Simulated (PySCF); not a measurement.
System: C$_{4}$H$_{9}$GeO (SMILES [CH2]/C=C(/C)[O][GeH3]) (doublet).

Input file:

```
{"job": {"kind": "epr", "basis": "pcH-1"}, "charge": 0, "multiplicity": 2}
C      1.686970    -1.129184     0.140825
C      1.354275     0.195735     0.113292
C      0.095271     0.747719    -0.068247
C     -0.125239     2.226259    -0.101668
O     -1.054924     0.054779    -0.228304
Ge    -1.651033    -1.577787    -0.046481
H      0.958289    -1.912888    -0.001553
H      2.702921    -1.437894     0.300940
H      2.151517     0.915670     0.244362
H     -0.789666     2.524165     0.711596
H     -0.612774     2.510904    -1.035331
H      0.813794     2.762931    -0.010350
H     -1.158452    -2.440727    -1.175775
H     -3.112571    -1.286877    -0.154950
H     -1.262792    -2.144816     1.289731
```

Run with:

```sh
OMP_NUM_THREADS=1 python probes_run.py task.json out
```

Geometry: GFN2-xTB.

Computed with PySCF 2.14.0, density-fitted response routines, UKS B3LYP, def2-TZVP-core on Ge, pcH-1 on C H O, non-relativistic, mean-field spin-orbit, GIAO.

What will maps of the electron density, electron localisation function and spin density show?

C–O (1.35 Å): ρ at the midpoint is about 2.3 e/Å³, with its minimum of 1.9 e/Å³ about 0.5 Å from C; the ELF peaks at about 0.85 between the atoms (a shared but strongly polarised pair).
C–C (1.37 Å): ρ at the midpoint is about 2.2 e/Å³; the ELF peaks at about 0.95 between the atoms (localised, covalent bonding).
Ge–O (1.75 Å): the density is about 1 e/Å³ at the midpoint; the ELF peaks at about 0.85 in the valence shell of O, 0.6 Å from its nucleus, and is about 0.30 at the midpoint.
C–H (1.07 Å): the density is about 2.1 e/Å³ at the midpoint; the ELF climbs to about 1 towards the hydrogen, as it does in any bond to H: an ordinary covalent bond to hydrogen.
The unpaired spin (1 electron) lies mostly on C1 (about 0.4), C3 (about 0.3) and O5 (about 0.1), in electrons by Hirshfeld's partition.

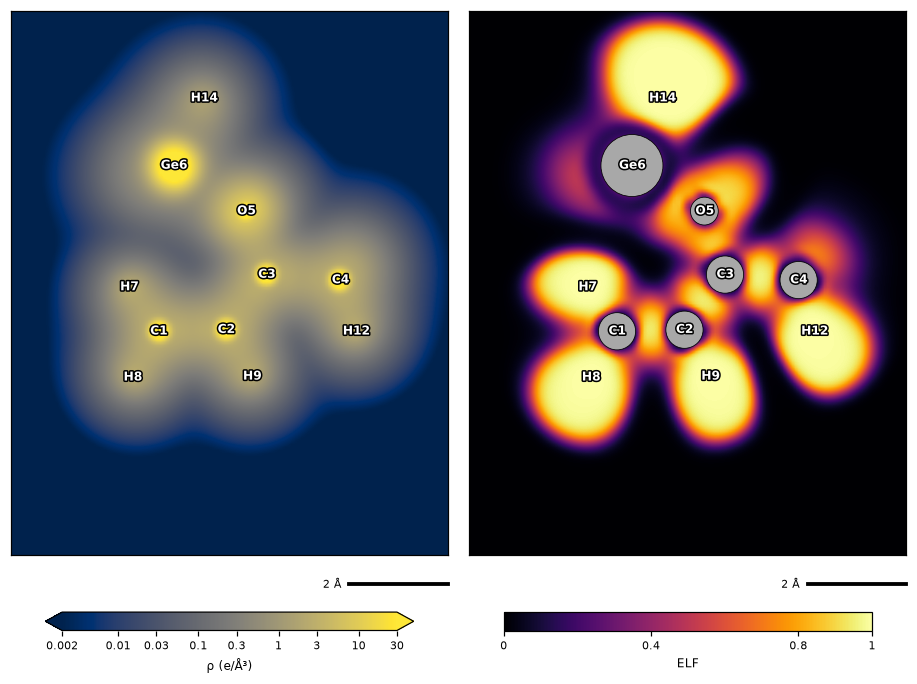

Computed electron density and electron localisation function on the plane of atoms C3, C4 and H12, in this order. Grey discs cover the atomic cores in the ELF map. 

Time and hardware: the PySCF run behind this (15 atoms in its input) took 2.4 min (wall time) on one thread of Arm Neoverse V1, with a peak memory of 1.1 GiB. The host was shared, so the time is rough.
